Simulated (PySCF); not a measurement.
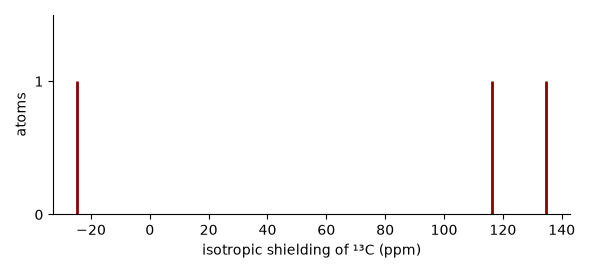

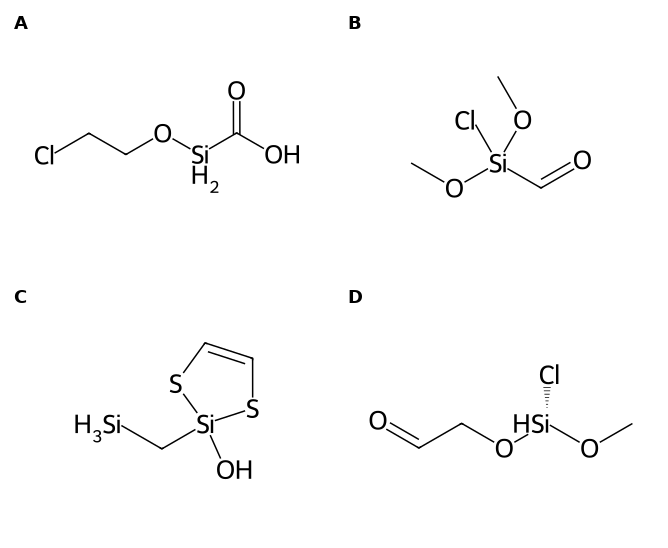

The sticks are computed shieldings of one of the molecules, for one fixed geometry (GFN2-xTB) with near-equal lines merged to their mean. Low shielding means a high chemical shift. Method: GIAO PBE0/pcSseg-1 NMR shielding, non-relativistic, gas phase (PySCF 2.14.0).

Which molecule gives this pattern?

D, `CO[Si@@H](Cl)OCC=O`. Its 3 C atoms give lines at −24.9, 116.5, 134.8 ppm.

The geometry is semi-empirical. Around Si such bond lengths and angles can be off by a tenth of an ångström or more and by several degrees, and values that hang on the shape move with them.

Run times: 4 timed runs behind this (PBE0/pcSseg-1 NMR shielding; inputs of 15 to 16 atoms) needed 52 to 71 s of wall time each, on one thread of Arm Neoverse N1. The hosts were shared, so the times are rough.
